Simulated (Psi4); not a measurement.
# doublet C2H2N2S+: levels of theory compared

We compute a comparison of 3 runs (UHF/3-21G, UB3LYP/def2-SVP, UHSE06/def2-SVP) of doublet C2H2N2S+. 

The calculation is run with Psi4 1.11.

1 further run of the same task is left out (set aside as unsound or not needed).

## Step 1: The system as given

The species is C2H2N2S+ (7 atoms), meant as a doublet with charge +1. As SMILES of the parent species, `c1nncs1`. The shape is that of a PBE0-D4/def2-TZVP optimisation. That shape belongs to the parent species and isn't relaxed for this state.

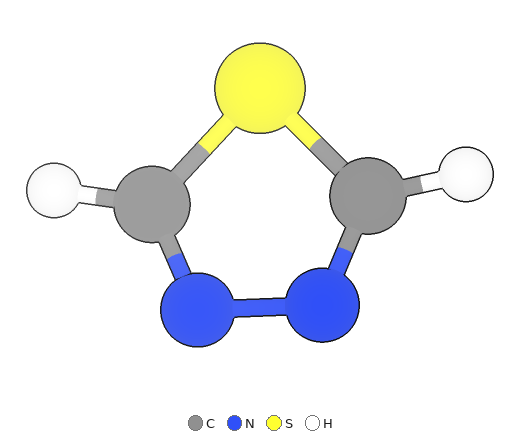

Viewed from a chosen angle; carbon grey, nitrogen blue, sulfur yellow, hydrogen white.

## Step 2: Energy and forces at UHF/3-21G (run 1)

c2h2n2s.json

```json
{
  "schema_name": "qcschema_input",
  "schema_version": 1,
  "molecule": {
    "schema_name": "qcschema_molecule",
    "schema_version": 2,
    "symbols": ["C", "N", "N", "C", "S", "H", "H"],
    "geometry": [-0.83501328, 1.29829854, 1.60226099, -2.36879059, -0.22311996, 0.45306184, -1.20449253, -1.61571584, -1.34346299, 1.18523623, -1.11803756, -1.51501233, 2.22192108, 1.14335989, 0.55370865, -1.4248724, 2.56056, 3.09571154, 2.4259926, -2.04534507, -2.84626769],
    "molecular_charge": 1,
    "molecular_multiplicity": 2,
    "fix_symmetry": "c1"
  },
  "driver": "gradient",
  "model": {
    "method": "scf",
    "basis": "3-21G"
  },
  "keywords": {
    "reference": "uhf",
    "puream": true,
    "e_convergence": 1e-09,
    "d_convergence": 1e-08,
    "scf_type": "pk",
    "maxiter": 100,
    "scf_properties": ["MULLIKEN_CHARGES", "MAYER_INDICES", "DIPOLE"]
  }
}
```

Started as:

```console
$ psi4 --qcschema c2h2n2s.json -n 1 --memory 2200MB
```

stdout:

```text
[...]
  Running in c1 symmetry.
[...]
  Nuclear repulsion =  208.478373714105828
[...]
  Multiplicity = 2
[...]
  Nalpha       = 22
  Nbeta        = 21
[...]
    Number of basis functions: 53
[...]
   @UHF iter   1:  -579.78708236882153    2.39007e-01   5.84874e-03 DIIS/ADIIS
[...]
   @UHF iter  21:  -579.86291436145359   -5.68434e-13   3.70214e-09 DIIS
[...]
   @S^2 Observed:                8.596618623E-01
[...]
  @UHF Final Energy:  -579.86291436145359
   => Energetics <=
    Nuclear Repulsion Energy =            208.4783737141058282
    One-Electron Energy =               -1198.2875160211001457
    Two-Electron Energy =                 409.9462279455407270
    Total Energy =                       -579.8629143614535906
  UHF NO Occupations:
  HONO-2 :   20  A 1.9909653
  HONO-1 :   21  A 1.9606281
[...]
 Multipole Moments:
 ------------------------------------------------------------------------------------
     Multipole            Electronic (a.u.)      Nuclear  (a.u.)        Total (a.u.)
 ------------------------------------------------------------------------------------
 L = 1.  Multiply by 2.5417464519 to convert [e a0] to [Debye]
 Dipole X            :          0.3029406            0.2273919            0.5303324
 Dipole Y            :          0.1558715            0.1170480            0.2729195
 Dipole Z            :          0.0755020            0.0566405            0.1321426
 Magnitude           :                                                    0.6109003
[...]
  -Total Gradient:
     Atom            X                  Y                   Z
    ------   -----------------  -----------------  -----------------
       1        0.061799137179    -0.019762415851    -0.038629477589
       2       -0.050447562712     0.030027685568     0.046087686174
       3        0.015004406892    -0.048269870743    -0.054914853187
       4        0.001517888528     0.052352625492     0.054399787663
       5       -0.035435010732    -0.018238687116    -0.008829325014
       6       -0.000593457003     0.007177905251     0.007693341906
       7        0.008154597835    -0.003287242602    -0.005807159953
[...]
```

The result, in JSON:

```text
{
 "driver": "gradient",
 "model": {
  "method": "scf",
  "basis": "3-21G"
 },
 "success": true,
 "return_result": [0.06179913717912011, -0.019762415851418677, -0.03862947758922769, -0.050447562712032434, 0.03002768556778887, 0.046087686174442574, 0.015004406892128064, -0.04826987074302941, -0.054914853186589035, 0.0015178885278311072, 0.052352625491768556, 0.054399787662681276, -0.03543501073166244, -0.018238687115816693, -0.008829325013864062, -0.0005934570027349428, 0.007177905250505184, 0.00769334190605081, 0.008154597834925503, -0.003287242602186602, -0.005807159952951418],
 "properties": {
  "calcinfo_nbasis": 53,
  "calcinfo_nmo": 53,
  "calcinfo_nalpha": 22,
  "calcinfo_nbeta": 21,
  "calcinfo_natom": 7,
  "nuclear_repulsion_energy": 208.47837371410583,
  "return_energy": -579.8629143614536,
  "return_gradient": [0.06179913717912011, -0.019762415851418677, -0.03862947758922769, -0.050447562712032434, 0.03002768556778887, 0.046087686174442574, 0.015004406892128064, -0.04826987074302941, -0.054914853186589035, 0.0015178885278311072, 0.052352625491768556, 0.054399787662681276, -0.03543501073166244, -0.018238687115816693, -0.008829325013864062, -0.0005934570027349428, 0.007177905250505184, 0.00769334190605081, 0.008154597834925503, -0.003287242602186602, -0.005807159952951418],
  "scf_one_electron_energy": -1198.2875160211001,
  "scf_two_electron_energy": 409.9462279455407,
  "scf_dipole_moment": [0.5303324469687924, 0.2729195445358453, 0.1321425554938404],
  "scf_total_energy": -579.8629143614536,
  "scf_total_gradient": [0.06179913717912011, -0.019762415851418677, -0.03862947758922769, -0.050447562712032434, 0.03002768556778887, 0.046087686174442574, 0.015004406892128064, -0.04826987074302941, -0.054914853186589035, 0.0015178885278311072, 0.052352625491768556, 0.054399787662681276, -0.03543501073166244, -0.018238687115816693, -0.008829325013864062, -0.0005934570027349428, 0.007177905250505184, 0.00769334190605081, 0.008154597834925503, -0.003287242602186602, -0.005807159952951418],
  "scf_iterations": 21
 }
}
```

Wall time 2.3 s (1 thread of Intel Xeon Platinum 8375C at 2.90GHz (Ice Lake), shared host); peak memory 0.2 GiB.

## Step 3: The energy at UB3LYP/def2-SVP (run 2)

calc.in

```
memory 2.2 GB

molecule mol {
  1 2
  C     -0.441870     0.687030     0.847880
  N     -1.253510    -0.118070     0.239750
  N     -0.637390    -0.855000    -0.710930
  C      0.627200    -0.591640    -0.801710
  S      1.175790     0.605040     0.293010
  H     -0.754010     1.354990     1.638180
  H      1.283780    -1.082350    -1.506180
  symmetry c1
  no_reorient
  no_com
}

set {
  basis def2-SVP
  reference uks
  puream true
  e_convergence 1e-09
  d_convergence 1e-08
  scf_type pk
  dft_radial_points 99
  dft_spherical_points 590
  maxiter 100
}

energy('b3lyp')
print_variables()
```

Started as:

```console
$ psi4 calc.in calc.out -n 1
```

calc.out:

```text
[...]
  Running in c1 symmetry.
[...]
  Nuclear repulsion =  208.478373458827093
[...]
  Multiplicity = 2
[...]
  Nalpha       = 22
  Nbeta        = 21
[...]
    Number of basis functions: 84
[...]
   @UKS iter   1:  -584.15083511631758    6.33613e-01   7.62514e-03 ADIIS/DIIS
[...]
   @UKS iter  17:  -584.45070910278616   -1.81899e-12   2.07679e-09 DIIS
[...]
   @S^2 Observed:                7.572442997E-01
[...]
    Orbital Energies [Eh]
    ---------------------
    Alpha Occupied:
       1A    -89.158015     2A    -14.684353     3A    -14.684294
       4A    -10.527416     5A    -10.527374     6A     -8.254294
       7A     -6.223156     8A     -6.217430     9A     -6.215461
      10A     -1.333504    11A     -1.112255    12A     -1.089574
      13A     -0.913185    14A     -0.850691    15A     -0.793420
      16A     -0.727679    17A     -0.695705    18A     -0.686512
      19A     -0.607390    20A     -0.601652    21A     -0.566787
      22A     -0.565100
    Alpha Virtual:
      23A     -0.294765    24A     -0.264723    25A     -0.225362
[...]
  @UKS Final Energy:  -584.45070910278616
   => Energetics <=
    Nuclear Repulsion Energy =            208.4783734588270931
    One-Electron Energy =               -1203.3306350469483732
    Two-Electron Energy =                 451.3262668449676767
    DFT Exchange-Correlation Energy =     -40.9247143596325458
    Empirical Dispersion Energy =           0.0000000000000000
    VV10 Nonlocal Energy =                  0.0000000000000000
    Total Energy =                       -584.4507091027861634
[...]
 Multipole Moments:
 ------------------------------------------------------------------------------------
     Multipole            Electronic (a.u.)      Nuclear  (a.u.)        Total (a.u.)
 ------------------------------------------------------------------------------------
 L = 1.  Multiply by 2.5417464519 to convert [e a0] to [Debye]
 Dipole X            :        -12.9304291           13.6402132            0.7097842
 Dipole Y            :         -6.6534283            7.0186885            0.3652601
 Dipole Z            :         -3.2225889            3.3994661            0.1768773
 Magnitude           :                                                    0.8176149
[...]
```

Run time: 27 s. Hardware: 1 thread of Intel Xeon Platinum 8375C at 2.90GHz (Ice Lake), shared host; peak memory 1.1 GiB.

## Step 4: Energy and forces at UHSE06/def2-SVP (run 3)

calc.inp

```
memory 2200 MB

molecule {
  1 2
  C     -0.441870     0.687030     0.847880
  N     -1.253510    -0.118070     0.239750
  N     -0.637390    -0.855000    -0.710930
  C      0.627200    -0.591640    -0.801710
  S      1.175790     0.605040     0.293010
  H     -0.754010     1.354990     1.638180
  H      1.283780    -1.082350    -1.506180
  symmetry c1
  no_reorient
  no_com
}

set reference uks
set puream true
set e_convergence 1e-09
set d_convergence 1e-08
set scf_type pk
set dft_radial_points 99
set dft_spherical_points 590
set maxiter 100

E, wfn = gradient('hse06/def2-SVP', return_wfn=True)
```

Started as:

```console
$ psi4 -n 1 calc.inp calc.out
```

calc.out:

```text
[...]
  Running in c1 symmetry.
[...]
  Nuclear repulsion =  208.478373458827093
[...]
  Multiplicity = 2
[...]
  Nalpha       = 22
  Nbeta        = 21
[...]
    Number of basis functions: 84
[...]
   @UKS iter   1:  -583.83903539634730    6.53470e-01   7.25797e-03 DIIS/ADIIS
[...]
   @UKS iter  17:  -584.11885256435119   -4.00178e-11   3.00178e-09 DIIS
[...]
   @S^2 Observed:                7.584704855E-01
[...]
  @UKS Final Energy:  -584.11885256435119
   => Energetics <=
    Nuclear Repulsion Energy =            208.4783734588270931
    One-Electron Energy =               -1203.1917997161485800
    Two-Electron Energy =                 449.3905359230701606
    DFT Exchange-Correlation Energy =     -38.7959622300997964
    Empirical Dispersion Energy =           0.0000000000000000
    VV10 Nonlocal Energy =                  0.0000000000000000
    Total Energy =                       -584.1188525643511866
[...]
 Multipole Moments:
 ------------------------------------------------------------------------------------
     Multipole            Electronic (a.u.)      Nuclear  (a.u.)        Total (a.u.)
 ------------------------------------------------------------------------------------
 L = 1.  Multiply by 2.5417464519 to convert [e a0] to [Debye]
 Dipole X            :        -12.9391156           13.6402132            0.7010976
 Dipole Y            :         -6.6578977            7.0186885            0.3607908
 Dipole Z            :         -3.2247527            3.3994661            0.1747134
 Magnitude           :                                                    0.8076092
[...]
  -Total Gradient:
     Atom            X                  Y                   Z
    ------   -----------------  -----------------  -----------------
       1        0.013300659170    -0.005904401547    -0.010047885221
       2       -0.055711936418     0.054889410909     0.073659542896
       3        0.041973162655    -0.061960111326    -0.077078284110
       4       -0.001598396678     0.011930566808     0.012956482875
       5        0.004537171911     0.002331013390     0.001131613975
       6        0.003435598078    -0.006258222210    -0.007551871120
       7       -0.005949088281     0.004965140863     0.006927207843
[...]
```

It took 71 s on 1 thread of Intel Xeon Platinum 8375C at 2.90GHz (Ice Lake), shared host; peak memory 1.2 GiB.

## Step 5: All runs side by side

```tsv
run	level	task	properties	energy (Eh)	HOMO energy (eV)	LUMO energy (eV)	⟨S²⟩	wall time
1	UHF/3-21G	gradient	(mulliken, mayer, dipole)	-579.862914	-17.47	-7.85	0.860	2.3 s
2	UB3LYP/def2-SVP	energy	–	-584.450709	-15.20	-12.53	0.757	27 s
3	UHSE06/def2-SVP	gradient	–	-584.118853	-15.10	-12.70	0.758	71 s
```

## Step 6: Summary of results

```
                                 quantity          value
                      run 3: total energy  -584.11885 Eh
run 3: HOMO energy (highest over α and β)      -15.10 eV
 run 3: LUMO energy (lowest over α and β)      -12.70 eV
                              run 3: ⟨S²⟩          0.758
          run 3: largest force on an atom     5.525 eV/Å
```

Totals of different functionals can't be ranked against each other. Spin contamination of the reference: run 1 ⟨S²⟩ = 0.86. All runs together took 1.7 min, the longest 71 s.
